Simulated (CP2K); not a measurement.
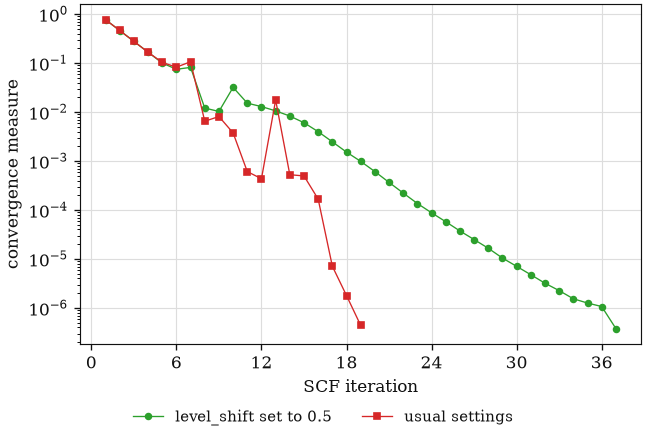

Two SCF runs that differ in one setting.
The run: CH₃NaS (SMILES C[S][Na]), by RHF PM3 in CP2K.

> Which runs converged, and in how many iterations?

“usual settings” converged in 19 iterations. “level_shift set to 0.5” converged in 37 iterations. A level shift pushes the empty orbitals up, which shortens each step: safer, but slower. Both end at the same energy within 1 meV.

Time and hardware: of two timed runs behind this (inputs of 6 atoms), the shorter took 0.24 s of wall time and the longer 0.28 s, on one thread of Arm Neoverse V1. The hosts were shared, so the times are rough.
